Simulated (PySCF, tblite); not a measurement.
# C2H2F2Se, a complex of two parts: NMR shifts, interaction energy, infrared bands, spin-spin couplings and core binding energies, part 2 of 3

tblite 0.8.0 and PySCF 2.14.0. Atoms count from 0, parts from 1. Earlier steps stand in the parts before.

## Step 5: Interaction energy: wB97M-D3(BJ)/def2-TZVPD

What the job is given:

```
{"job": {"kind": "inter", "xc": "wB97M-D3(BJ)", "basis": "def2-TZVPD", "pairs": false}, "charge": 0, "multiplicity": 1, "parts": [{"atoms": "0-2", "charge": 0, "multiplicity": 1}, {"atoms": "3-6", "charge": 0, "multiplicity": 1}]}
F     -1.286142    -0.071962    -0.185430
Se    -0.008191     0.353652     0.988104
F      1.133457    -0.766520     0.245210
C      1.765480     0.413811     2.981665
C      2.152140     1.296596     2.238577
H      1.483325    -0.361477     3.671274
H      2.551550     2.078273     1.617552
```

Level: wB97M-D3(BJ)/def2-TZVPD interaction energy, counterpoise and uncorrected, gas phase.

The program printed:

```text
part 1, own basis, geometry of the cluster
coarse grid: 17936 points
cycle   1  E = -2601.2359922023  dE = -7.642e-01  |g| = 7.714e-01  |ddm| = 1.578e+00
cycle   2  E = -2601.1864458737  dE =  4.955e-02  |g| = 1.032e+00  |ddm| = 8.588e-01
cycle   3  E = -2601.3333512542  dE = -1.469e-01  |g| = 7.117e-02  |ddm| = 4.354e-01
cycle   4  E = -2601.3340076040  dE = -6.563e-04  |g| = 2.090e-02  |ddm| = 4.768e-02
cycle   5  E = -2601.3340800759  dE = -7.247e-05  |g| = 5.876e-03  |ddm| = 1.353e-02
cycle   6  E = -2601.3340873448  dE = -7.269e-06  |g| = 2.974e-03  |ddm| = 5.024e-03
final grid: 36288 points
cycle   7  E = -2601.3340700643  dE =  1.822e-08  |g| = 3.942e-03  |ddm| = 3.457e-03
cycle   8  E = -2601.3340682905  dE =  1.774e-06  |g| = 5.397e-03  |ddm| = 3.556e-03
cycle   9  E = -2601.3340723634  dE = -4.073e-06  |g| = 1.166e-04  |ddm| = 2.029e-03
cycle  10  E = -2601.3340723763  dE = -1.281e-08  |g| = 8.957e-05  |ddm| = 2.431e-04
cycle  11  E = -2601.3340723784  dE = -2.128e-09  |g| = 2.406e-05  |ddm| = 7.971e-05
cycle  12  E = -2601.3340723785  dE = -1.364e-10  |g| = 6.656e-06  |ddm| = 1.963e-05
converged SCF energy = -2601.3340723785

part 2, own basis, geometry of the cluster
coarse grid: 15304 points
cycle   1  E = -77.3666757696  dE =  7.626e-02  |g| = 2.239e-01  |ddm| = 3.239e+00
cycle   2  E = -77.3780605918  dE = -1.138e-02  |g| = 1.047e-01  |ddm| = 7.145e-01
cycle   3  E = -77.3806971819  dE = -2.637e-03  |g| = 1.661e-02  |ddm| = 1.291e-01
cycle   4  E = -77.3807815411  dE = -8.436e-05  |g| = 2.294e-03  |ddm| = 2.380e-01
cycle   5  E = -77.3807839362  dE = -2.395e-06  |g| = 2.377e-04  |ddm| = 1.532e-02
final grid: 33160 points
cycle   6  E = -77.3807984537  dE = -4.753e-08  |g| = 7.359e-05  |ddm| = 5.253e-03
cycle   7  E = -77.3807984575  dE = -3.829e-09  |g| = 2.217e-05  |ddm| = 1.229e-03
cycle   8  E = -77.3807984579  dE = -3.847e-10  |g| = 1.138e-05  |ddm| = 4.473e-04
converged SCF energy = -77.3807984579

part 1, own basis, relaxed alone
coarse grid: 17936 points
cycle   1  E = -2601.2439713012  dE = -7.259e-01  |g| = 7.554e-01  |ddm| = 1.592e+00
cycle   2  E = -2601.2061101024  dE =  3.786e-02  |g| = 9.774e-01  |ddm| = 8.204e-01
cycle   3  E = -2601.3353896767  dE = -1.293e-01  |g| = 7.011e-02  |ddm| = 4.114e-01
cycle   4  E = -2601.3360424454  dE = -6.528e-04  |g| = 1.930e-02  |ddm| = 4.615e-02
cycle   5  E = -2601.3361071101  dE = -6.466e-05  |g| = 4.710e-03  |ddm| = 1.281e-02
cycle   6  E = -2601.3361130462  dE = -5.936e-06  |g| = 7.774e-04  |ddm| = 4.468e-03
final grid: 36288 points
cycle   7  E = -2601.3360127628  dE = -5.820e-07  |g| = 4.259e-04  |ddm| = 1.556e-03
cycle   8  E = -2601.3360128343  dE = -7.145e-08  |g| = 4.011e-04  |ddm| = 5.453e-04
cycle   9  E = -2601.3360128604  dE = -2.614e-08  |g| = 1.017e-04  |ddm| = 2.088e-04
cycle  10  E = -2601.3360128678  dE = -7.418e-09  |g| = 3.601e-05  |ddm| = 1.762e-04
cycle  11  E = -2601.3360128683  dE = -4.475e-10  |g| = 8.257e-06  |ddm| = 4.629e-05
converged SCF energy = -2601.3360128683

part 2, own basis, relaxed alone
coarse grid: 15304 points
cycle   1  E = -77.3670552004  dE =  9.289e-02  |g| = 2.304e-01  |ddm| = 4.143e+00
cycle   2  E = -77.3787795151  dE = -1.172e-02  |g| = 1.097e-01  |ddm| = 9.649e-01
cycle   3  E = -77.3816655288  dE = -2.886e-03  |g| = 1.648e-02  |ddm| = 1.628e-01
cycle   4  E = -77.3817486490  dE = -8.312e-05  |g| = 2.266e-03  |ddm| = 3.069e-01
cycle   5  E = -77.3817509868  dE = -2.338e-06  |g| = 2.362e-04  |ddm| = 1.966e-02
final grid: 33160 points
cycle   6  E = -77.3817667097  dE = -4.741e-08  |g| = 7.331e-05  |ddm| = 2.363e-03
cycle   7  E = -77.3817667135  dE = -3.747e-09  |g| = 2.156e-05  |ddm| = 1.400e-03
cycle   8  E = -77.3817667138  dE = -3.772e-10  |g| = 9.255e-06  |ddm| = 5.127e-04
converged SCF energy = -77.3817667138

cluster
final grid: 69448 points
cycle   1  E = -2678.7162021944  dE = -2.523e-02  |g| = 6.228e-02  |ddm| = 2.194e+00
cycle   2  E = -2678.7197516446  dE = -3.549e-03  |g| = 2.774e-02  |ddm| = 6.323e-01
cycle   3  E = -2678.7203805265  dE = -6.289e-04  |g| = 1.961e-02  |ddm| = 1.364e-01
cycle   4  E = -2678.7205752960  dE = -1.948e-04  |g| = 9.023e-03  |ddm| = 7.547e-02
cycle   5  E = -2678.7206069810  dE = -3.168e-05  |g| = 1.715e-03  |ddm| = 2.767e-02
cycle   6  E = -2678.7206091387  dE = -2.158e-06  |g| = 7.069e-04  |ddm| = 7.144e-03
cycle   7  E = -2678.7206093271  dE = -1.884e-07  |g| = 3.305e-04  |ddm| = 1.789e-03
cycle   8  E = -2678.7206093522  dE = -2.508e-08  |g| = 1.025e-04  |ddm| = 8.365e-04
cycle   9  E = -2678.7206093554  dE = -3.214e-09  |g| = 2.812e-05  |ddm| = 5.323e-04
cycle  10  E = -2678.7206093557  dE = -3.283e-10  |g| = 7.453e-06  |ddm| = 1.013e-04
converged SCF energy = -2678.7206093557

part 1 in the basis of the cluster
final grid: 69448 points
cycle   1  E = -2601.3343184174  dE = -2.505e-04  |g| = 2.214e-03  |ddm| = 2.230e+00
cycle   2  E = -2601.3343201403  dE = -1.723e-06  |g| = 4.633e-04  |ddm| = 3.737e-01
cycle   3  E = -2601.3343201815  dE = -4.125e-08  |g| = 2.899e-04  |ddm| = 4.748e-02
cycle   4  E = -2601.3343201875  dE = -5.989e-09  |g| = 4.309e-05  |ddm| = 5.912e-03
cycle   5  E = -2601.3343201877  dE = -2.547e-10  |g| = 2.622e-05  |ddm| = 5.154e-04
converged SCF energy = -2601.3343201877

part 2 in the basis of the cluster
final grid: 69448 points
cycle   1  E = -77.3809136812  dE = -1.158e-04  |g| = 2.325e-03  |ddm| = 3.976e-01
cycle   2  E = -77.3809195634  dE = -5.882e-06  |g| = 5.676e-04  |ddm| = 4.966e-02
cycle   3  E = -77.3809199763  dE = -4.128e-07  |g| = 1.539e-04  |ddm| = 1.233e-02
cycle   4  E = -77.3809199833  dE = -7.031e-09  |g| = 2.694e-05  |ddm| = 1.445e-03
cycle   5  E = -77.3809199836  dE = -3.506e-10  |g| = 2.190e-05  |ddm| = 5.947e-04
converged SCF energy = -77.3809199836

Interaction energy (kcal/mol)
  counterpoise       -5.234
  uncorrected        -5.469
  dispersion part    -1.865
  deformation         1.821
  binding            -3.413

Decomposition of the uncorrected value (kcal/mol)
  electrostatic     -24.488
  Pauli              39.480
  orbital           -18.596
  dispersion         -1.865

Charge of each part in the cluster: -0.059 0.059
```

Wall time 62 s (1 thread of Arm Neoverse V1, shared host); peak memory 0.71 GiB.

Contacts at this geometry (a selection, picked against the atoms' radii; other short pairs can be missing):

| atoms | distance (Å) | kind (by distance and angle) | angle (°) |
| --- | --- | --- | --- |
| Se1···C4 | 2.67 | inside the van der Waals sum | – |

The decomposition goes in steps from the parts' own densities: electrostatics between them unchanged, then the rise on making their orbitals orthogonal (called Pauli here; it holds the exchange-correlation between the parts too, so it can be small or negative at long range), then orbital relaxation, then the dispersion term. Charges of the parts share the cluster's density out in proportion to the parts' own densities.

The SCF energies in the log hold no dispersion term; the tabulated energies do.

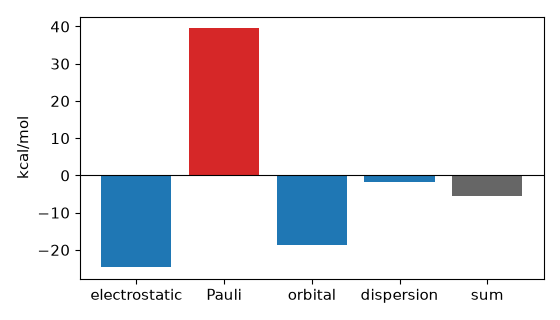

The terms of the uncorrected interaction energy.

The parts:

```
part  SMILES  deformation (kcal/mol)  HOMO alone (eV)  charge in the cluster (e)
   1  F[Se]F                    1.21            -9.69                     -0.059
   2     C#C                    0.61           -10.79                      0.059
```

## Step 6: Counterpoise and decomposition: PBE0-D3(BJ)/def2-TZVPD

What the job is given:

```
{"job": {"kind": "inter", "xc": "PBE0", "basis": "def2-TZVPD", "disp": "d3bj"}, "charge": 0, "multiplicity": 1, "parts": [{"atoms": "0-2", "charge": 0, "multiplicity": 1}, {"atoms": "3-6", "charge": 0, "multiplicity": 1}]}
F     -1.286142    -0.071962    -0.185430
Se    -0.008191     0.353652     0.988104
F      1.133457    -0.766520     0.245210
C      1.765480     0.413811     2.981665
C      2.152140     1.296596     2.238577
H      1.483325    -0.361477     3.671274
H      2.551550     2.078273     1.617552
```

With the program's defaults for keys left out, this is: PBE0-D3(BJ)/def2-TZVPD interaction energy, counterpoise and uncorrected, gas phase.

The program printed:

```text
part 1, own basis, geometry of the cluster
coarse grid: 17936 points
cycle   1  E = -2600.7130534428  dE = -6.415e-01  |g| = 8.154e-01  |ddm| = 1.610e+00
cycle   2  E = -2600.3759533528  dE =  3.371e-01  |g| = 1.654e+00  |ddm| = 1.175e+00
cycle   3  E = -2600.8165618805  dE = -4.406e-01  |g| = 1.092e-01  |ddm| = 7.767e-01
cycle   4  E = -2600.8179087290  dE = -1.347e-03  |g| = 4.211e-02  |ddm| = 7.713e-02
cycle   5  E = -2600.8180590985  dE = -1.504e-04  |g| = 2.193e-02  |ddm| = 2.384e-02
cycle   6  E = -2600.8181354670  dE = -7.637e-05  |g| = 2.300e-03  |ddm| = 1.024e-02
cycle   7  E = -2600.8181365120  dE = -1.045e-06  |g| = 3.349e-04  |ddm| = 1.566e-03
final grid: 36288 points
cycle   8  E = -2600.8182041109  dE = -2.102e-07  |g| = 3.370e-04  |ddm| = 1.097e-03
cycle   9  E = -2600.8182040855  dE =  2.540e-08  |g| = 5.212e-04  |ddm| = 4.298e-04
cycle  10  E = -2600.8182041275  dE = -4.200e-08  |g| = 8.397e-05  |ddm| = 2.662e-04
cycle  11  E = -2600.8182041285  dE = -9.995e-10  |g| = 1.072e-05  |ddm| = 4.491e-05
converged SCF energy = -2600.8182041285

part 2, own basis, geometry of the cluster
coarse grid: 3416 points
cycle   1  E = -77.2347440303  dE =  8.400e-02  |g| = 3.046e-01  |ddm| = 1.917e+00
cycle   2  E = -77.2388227071  dE = -4.079e-03  |g| = 2.720e-01  |ddm| = 6.509e-01
cycle   3  E = -77.2587097702  dE = -1.989e-02  |g| = 1.413e-02  |ddm| = 2.826e-01
cycle   4  E = -77.2587607227  dE = -5.095e-05  |g| = 1.764e-03  |ddm| = 8.769e-02
cycle   5  E = -77.2587613642  dE = -6.416e-07  |g| = 1.382e-04  |ddm| = 2.709e-03
final grid: 33160 points
cycle   6  E = -77.2552471475  dE = -1.408e-05  |g| = 3.177e-03  |ddm| = 1.228e-01
cycle   7  E = -77.2552476784  dE = -5.309e-07  |g| = 2.781e-03  |ddm| = 9.109e-03
cycle   8  E = -77.2552497277  dE = -2.049e-06  |g| = 2.611e-04  |ddm| = 4.527e-03
cycle   9  E = -77.2552497205  dE =  7.209e-09  |g| = 3.060e-04  |ddm| = 6.767e-04
cycle  10  E = -77.2552497443  dE = -2.381e-08  |g| = 1.126e-05  |ddm| = 2.119e-04
cycle  11  E = -77.2552497444  dE = -2.862e-11  |g| = 6.224e-07  |ddm| = 5.354e-05
converged SCF energy = -77.2552497444

part 1, own basis, relaxed alone
coarse grid: 17936 points
cycle   1  E = -2600.7231523577  dE = -6.115e-01  |g| = 7.964e-01  |ddm| = 1.624e+00
cycle   2  E = -2600.4454745141  dE =  2.777e-01  |g| = 1.542e+00  |ddm| = 1.103e+00
cycle   3  E = -2600.8189846967  dE = -3.735e-01  |g| = 1.042e-01  |ddm| = 7.196e-01
cycle   4  E = -2600.8203126338  dE = -1.328e-03  |g| = 3.146e-02  |ddm| = 7.144e-02
cycle   5  E = -2600.8204233673  dE = -1.107e-04  |g| = 2.948e-03  |ddm| = 1.402e-02
cycle   6  E = -2600.8204249423  dE = -1.575e-06  |g| = 7.149e-04  |ddm| = 1.948e-03
final grid: 36288 points
cycle   7  E = -2600.8204057509  dE =  4.240e-08  |g| = 1.161e-03  |ddm| = 1.029e-03
cycle   8  E = -2600.8204051584  dE =  5.924e-07  |g| = 2.251e-03  |ddm| = 1.529e-03
cycle   9  E = -2600.8204059630  dE = -8.046e-07  |g| = 9.623e-05  |ddm| = 1.015e-03
cycle  10  E = -2600.8204059645  dE = -1.512e-09  |g| = 1.308e-05  |ddm| = 6.843e-05
cycle  11  E = -2600.8204059645  dE = -1.364e-11  |g| = 8.126e-06  |ddm| = 9.550e-06
converged SCF energy = -2600.8204059645

part 2, own basis, relaxed alone
coarse grid: 3416 points
cycle   1  E = -77.2343365731  dE =  9.840e-02  |g| = 3.138e-01  |ddm| = 2.084e+00
cycle   2  E = -77.2384149535  dE = -4.078e-03  |g| = 2.813e-01  |ddm| = 8.022e-01
cycle   3  E = -77.2595984120  dE = -2.118e-02  |g| = 1.420e-02  |ddm| = 3.343e-01
cycle   4  E = -77.2596499513  dE = -5.154e-05  |g| = 1.741e-03  |ddm| = 1.155e-01
cycle   5  E = -77.2596505636  dE = -6.123e-07  |g| = 7.391e-05  |ddm| = 2.876e-03
final grid: 33160 points
cycle   6  E = -77.2561390889  dE = -1.440e-05  |g| = 3.142e-03  |ddm| = 1.692e-01
cycle   7  E = -77.2561396290  dE = -5.401e-07  |g| = 2.736e-03  |ddm| = 1.005e-02
cycle   8  E = -77.2561416204  dE = -1.991e-06  |g| = 1.321e-04  |ddm| = 5.610e-03
cycle   9  E = -77.2561416241  dE = -3.656e-09  |g| = 1.201e-05  |ddm| = 8.040e-04
cycle  10  E = -77.2561416241  dE = -2.291e-11  |g| = 4.470e-06  |ddm| = 8.970e-05
converged SCF energy = -77.2561416241

cluster
final grid: 69448 points
cycle   1  E = -2678.0828617013  dE = -3.226e-02  |g| = 7.274e-02  |ddm| = 1.598e+00
cycle   2  E = -2678.0838367941  dE = -9.751e-04  |g| = 6.895e-02  |ddm| = 4.267e-01
cycle   3  E = -2678.0848383430  dE = -1.002e-03  |g| = 2.920e-02  |ddm| = 8.049e-02
cycle   4  E = -2678.0849814638  dE = -1.431e-04  |g| = 6.625e-03  |ddm| = 2.702e-02
cycle   5  E = -2678.0849933494  dE = -1.189e-05  |g| = 3.229e-03  |ddm| = 2.676e-02
cycle   6  E = -2678.0849954774  dE = -2.128e-06  |g| = 4.182e-04  |ddm| = 4.892e-03
cycle   7  E = -2678.0849955223  dE = -4.495e-08  |g| = 8.739e-05  |ddm| = 1.290e-03
cycle   8  E = -2678.0849955232  dE = -8.349e-10  |g| = 7.932e-05  |ddm| = 2.705e-04
cycle   9  E = -2678.0849955242  dE = -1.063e-09  |g| = 2.009e-05  |ddm| = 7.500e-05
cycle  10  E = -2678.0849955243  dE = -8.595e-11  |g| = 7.435e-06  |ddm| = 2.884e-05
converged SCF energy = -2678.0849955243

part 1 in the basis of the cluster
final grid: 69448 points
cycle   1  E = -2600.8184628361  dE = -2.623e-04  |g| = 1.006e-03  |ddm| = 1.470e+00
cycle   2  E = -2600.8184630139  dE = -1.778e-07  |g| = 5.673e-04  |ddm| = 7.153e-02
cycle   3  E = -2600.8184630301  dE = -1.621e-08  |g| = 2.178e-04  |ddm| = 2.000e-03
cycle   4  E = -2600.8184630335  dE = -3.371e-09  |g| = 1.422e-04  |ddm| = 1.044e-03
cycle   5  E = -2600.8184630367  dE = -3.205e-09  |g| = 8.154e-06  |ddm| = 2.818e-04
cycle   6  E = -2600.8184630367  dE = -1.273e-11  |g| = 3.307e-06  |ddm| = 2.305e-05
converged SCF energy = -2600.8184630367

part 2 in the basis of the cluster
final grid: 69448 points
cycle   1  E = -77.2553429975  dE = -9.274e-05  |g| = 8.600e-04  |ddm| = 4.351e-01
cycle   2  E = -77.2553435694  dE = -5.718e-07  |g| = 3.974e-04  |ddm| = 1.596e-02
cycle   3  E = -77.2553436081  dE = -3.878e-08  |g| = 1.812e-04  |ddm| = 1.526e-03
cycle   4  E = -77.2553436172  dE = -9.085e-09  |g| = 2.694e-06  |ddm| = 3.177e-04
cycle   5  E = -77.2553436172  dE = -2.245e-12  |g| = 1.427e-06  |ddm| = 1.627e-05
converged SCF energy = -77.2553436172

Interaction energy (kcal/mol)
  counterpoise       -8.549
  uncorrected        -8.772
  dispersion part    -1.528
  deformation         1.941
  binding            -6.608

Decomposition of the uncorrected value (kcal/mol)
  electrostatic     -23.367
  Pauli              37.703
  orbital           -21.581
  dispersion         -1.528

Charge of each part in the cluster: -0.065 0.065
```

Run time: 31 s. Hardware: 1 thread of Arm Neoverse V1, shared host; peak memory 0.64 GiB.

In short: -8.55 kcal/mol with counterpoise, basis-set superposition error 0.22.

## Step 7: Infrared spectrum: PBE0-D3(BJ)/def2-SVPD

What the job is given:

```
{"job": {"kind": "irdft", "xc": "PBE0", "basis": "def2-SVPD", "disp": "d3bj", "grid": 2}, "charge": 0, "multiplicity": 1, "parts": [{"atoms": "0-2", "charge": 0, "multiplicity": 1}, {"atoms": "3-6", "charge": 0, "multiplicity": 1}]}
F     -1.286142    -0.071962    -0.185430
Se    -0.008191     0.353652     0.988104
F      1.133457    -0.766520     0.245210
C      1.765480     0.413811     2.981665
C      2.152140     1.296596     2.238577
H      1.483325    -0.361477     3.671274
H      2.551550     2.078273     1.617552
```

Method: PBE0-D3(BJ)/def2-SVPD harmonic vibrations by differences of gradients, gas phase.

The program printed:

```text
coarse grid: 33240 points
cycle   1  E = -2677.3796877131  dE = -5.371e-01  |g| = 7.061e-01  |ddm| = 5.415e+00
cycle   2  E = -2677.1442529382  dE =  2.354e-01  |g| = 1.371e+00  |ddm| = 1.634e+00
cycle   3  E = -2677.4714606969  dE = -3.272e-01  |g| = 1.044e-01  |ddm| = 9.929e-01
cycle   4  E = -2677.4732933693  dE = -1.833e-03  |g| = 5.507e-02  |ddm| = 1.916e-01
cycle   5  E = -2677.4739198775  dE = -6.265e-04  |g| = 2.185e-02  |ddm| = 6.876e-02
cycle   6  E = -2677.4740064031  dE = -8.653e-05  |g| = 3.786e-03  |ddm| = 1.929e-02
cycle   7  E = -2677.4740102325  dE = -3.829e-06  |g| = 4.906e-04  |ddm| = 7.396e-03
final grid: 69448 points
cycle   8  E = -2677.4740239441  dE = -7.498e-08  |g| = 5.321e-04  |ddm| = 2.510e-03
cycle   9  E = -2677.4740238676  dE =  7.653e-08  |g| = 8.362e-04  |ddm| = 1.469e-03
cycle  10  E = -2677.4740240090  dE = -1.414e-07  |g| = 1.485e-04  |ddm| = 7.968e-04
cycle  11  E = -2677.4740240126  dE = -3.633e-09  |g| = 2.391e-05  |ddm| = 1.335e-04
cycle  12  E = -2677.4740240127  dE = -1.041e-10  |g| = 7.413e-06  |ddm| = 3.044e-05
converged SCF energy = -2677.4740240127

mode    cm-1     km/mol
  1      92.2      9.38
  2     113.4      0.21
  3     127.9      5.02
  4     143.3      1.26
  5     263.7      0.00
  6     274.4      9.07
  7     619.3    195.32
  8     646.8      0.93
  9     672.5     73.76
 10     683.0      0.09
 11     740.7     36.75
 12     765.8     85.73
 13    2027.6      0.54
 14    3404.9    146.33
 15    3504.2      6.45
```

It took 7 min on 1 thread of Arm Neoverse V1, shared host; peak memory 0.66 GiB.

The strongest bands and the atoms that carry them:

```csv
cm⁻¹,km/mol,atoms
92,9.4,"C3 36 %, C4 35 %, Se1 15 %"
619,195.3,"F0 73 %, Se1 17 %"
672,73.8,"F2 72 %, Se1 19 %"
741,36.8,"H5 47 %, H6 46 %"
766,85.7,"H6 46 %, H5 46 %"
3405,146.3,"H5 46 %, H6 46 %"
```

Strongest bands of the parts alone (cm⁻¹, km/mol): part 1: 253 (5), 675 (96), 704 (53); part 2: 765 (90), 765 (90), 3418 (101).

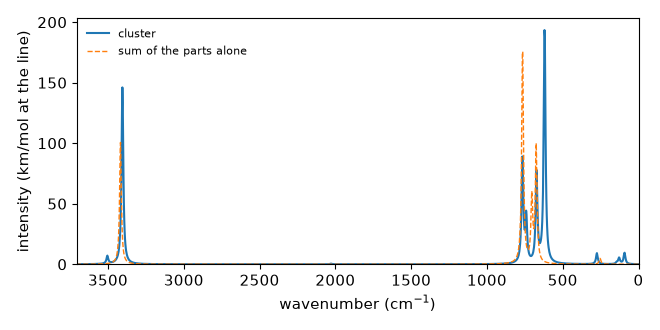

Infrared spectrum, unscaled, lines 14 cm⁻¹ wide, with the parts alone dashed.

On forming the cluster at 298.15 K and 1 atm (harmonic, kcal/mol): zero-point energy +0.80, all enthalpy terms beyond the electronic energy +0.79, −TΔS +8.41.

(Part 2 of 3 ends here.)
